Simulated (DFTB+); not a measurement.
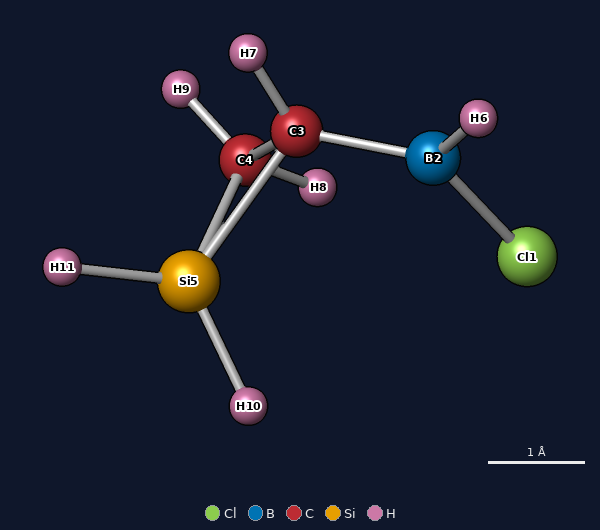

*The structure as given in the input (ball-and-stick view, seen at a tilt; atoms are numbered from 1 in the order of the input).*

Geometry relaxation, with input and output: C$_{2}$H$_{6}$BClSi

C$_{2}$H$_{6}$BClSi, SMILES ClBC1C[SiH2]1, computed with GFN2-xTB, R-SCC, dispersion built in (DFTB+ 25.1).

The geometry comes from this level: GFN2-xTB.

## Input (dftb_in.hsd)
```
Geometry = xyzFormat {
  <<< "mol.xyz"
}
Driver = gDIIS {
  MovedAtoms = 1:-1
  MaxForceComponent = 0.001
  MaxSteps = 100
  AppendGeometries = Yes
}
Hamiltonian = xTB {
  Method = "GFN2-xTB"
}
Analysis {
  PrintForces = Yes
}
Options {
  WriteResultsTag = Yes
}
ParserOptions {
  ParserVersion = 14
}
```

## File mol.xyz
```
11

Cl    -2.479000     0.541160    -0.266390
B     -1.198580     0.792500     0.860520
C      0.100510     0.030620     0.701080
C      0.239950    -1.207350    -0.203950
Si     1.007490     0.295870    -0.997130
H     -1.370350     1.598880     1.697100
H      0.786750     0.038630     1.540920
H     -0.693950    -1.584870    -0.598720
H      0.856580    -2.000230     0.197260
H      0.306730     1.005720    -2.048480
H      2.443860     0.489080    -0.882190
```

Machine: 1 thread of AMD EPYC (Zen 5), 32 GiB of memory available, shared host.

Run as:
```bash
dftb+ > output.log
```

## The program's output
```
|  DFTB+ development version (commit: a23bfb2)

Reading input file 'dftb_in.hsd'
Parser version: 14

--------------------------------------------------------------------------------
WARNING!
-> This driver is deprecated and will be removed in future versions.
Please use the GeometryOptimisation driver instead.
Path: dftbplusinput/Driver/gDIIS
Line: 4-9 (File: dftb_in.hsd)

Processed input in HSD format written to 'dftb_pin.hsd'

Starting initialization...
--------------------------------------------------------------------------------
OpenMP threads:              1
Chosen random seed:          9290404
Current stacksize:           unlimited
Mode:                        Modified gDIIS relaxation
WARNING!
-> This geometry optimisation method requires force related energies for accurate minimisation.
Self consistent charges:     Yes
SCC-tolerance:                 0.100000E-04
Max. scc iterations:                    100
Shell resolved Hubbard:      Yes
Spin polarisation:           No
Nr. of up electrons:            14.000000
Nr. of down electrons:          14.000000
Periodic boundaries:         No
Electronic solver:           Relatively robust
Mixer:                       Broyden mixer
Mixing parameter:                  0.200000
Nr. of chrg. vec. in memory:            100
Max. SCC-cycles:                        100
Nr. of moved atoms:                      11
Max. nr. of geometry steps:             100
Force tolerance:               0.100000E-02
tblite library version:      0.3.0
-> parametrization:          GFN2-xTB
-> repulsion:                Yes
-> dispersion:               Yes
-> halogen bonding:          No
-> electrostatics:           Yes
   -> isotropic:             Yes
   -> anisotropic:           Yes
   -> third-order:           Yes
Electronic temperature:              0.950045E-03 H      0.258520E-01 eV
Initial charges:             Set automatically (system chrg:   0.000E+00)
Included shells:            Cl:  s, p, d
                             B:  s, p
                             C:  s, p
                            Si:  s, p, d
                             H:  s
Extra options:
                             Mulliken analysis
Force type                   original

--------------------------------------------------------------------------------

***  Geometry step: 0

 iSCC Total electronic   Diff electronic      SCC error
    1   -0.14712019E+02    0.00000000E+00    0.13889133E+01
    2   -0.14942364E+02   -0.14712019E+02    0.10391177E+01
    3   -0.14970143E+02   -0.23034497E+00    0.56803397E+00
    4   -0.14970318E+02   -0.27779357E-01    0.34830674E+00
    5   -0.14972729E+02   -0.17546975E-03    0.18190063E+00
    6   -0.14972511E+02   -0.24102557E-02    0.12068413E+00
    7   -0.14972123E+02    0.21721329E-03    0.98037529E-01
    8   -0.14973630E+02    0.38866608E-03    0.61485543E-01
    9   -0.14975850E+02   -0.15072959E-02    0.33405607E-01
   10   -0.14976131E+02   -0.22203488E-02    0.11995225E-01
   11   -0.14976199E+02   -0.28113682E-03    0.90601164E-02
   12   -0.14976302E+02   -0.67833273E-04    0.27647749E-02
   13   -0.14976294E+02   -0.10289137E-03    0.26312698E-02
   14   -0.14976330E+02    0.83287392E-05    0.97087741E-03
   15   -0.14976326E+02   -0.35781208E-04    0.41929974E-03
   16   -0.14976324E+02    0.34247109E-05    0.24491309E-03
   17   -0.14976325E+02    0.24885151E-05    0.15899313E-03
   18   -0.14976326E+02   -0.10012095E-05    0.73723560E-04
   19   -0.14976326E+02   -0.82757542E-06    0.39249188E-04
   20   -0.14976325E+02   -0.34855730E-06    0.35717691E-04
   21   -0.14976325E+02    0.86579638E-06    0.19789917E-04
   22   -0.14976325E+02   -0.13920224E-06    0.78854981E-05

Total Energy:                      -14.8368369827 H         -403.7309 eV
Extrapolated to 0K:                -14.8368369827 H         -403.7309 eV
Total Mermin free energy:          -14.8368369827 H         -403.7309 eV
Force related energy:              -14.8368369827 H         -403.7309 eV

Maximal force component:             0.898921E-04
Averaged force norm:                 0.538708E-04

Geometry converged

--------------------------------------------------------------------------------
--------------------------------------------------------------------------------
SCC                                    +       0.01 ( 80.3%)       0.03 ( 91.2%)
--------------------------------------------------------------------------------
Missing                                +       0.00 ( 19.7%)       0.00 (  8.8%)
Total                                  =       0.01 (100.0%)       0.03 (100.0%)
--------------------------------------------------------------------------------
```

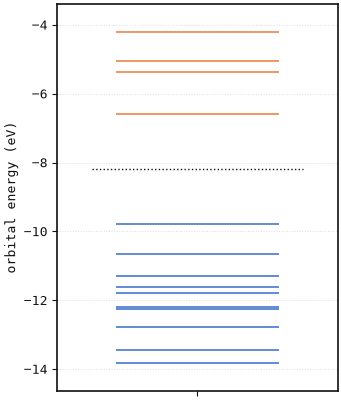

*Orbital energies near the frontier; the dotted line parts filled from empty levels, and levels within 0.02 eV of each other stand side by side.*

Highest filled −9.79 eV, lowest empty −6.60 eV, 3.19 eV apart.

## Summary

```csv
quantity,value
outcome,converged
Mermin free energy,−14.836837 hartree
basis functions,36
largest force,0.005 eV/Å
HOMO,−9.79 eV
LUMO,−6.60 eV
dipole moment,3.20 D
peak memory,0.073 GiB
```

## Notes

Settings chosen away from the usual ones: optimiser.

Time and hardware: the DFTB+ run behind this (11 atoms in its input) took 0.06 s of wall time on one thread of AMD EPYC 9R45 (Zen 5). The machine was shared with other jobs, which can slow a run.
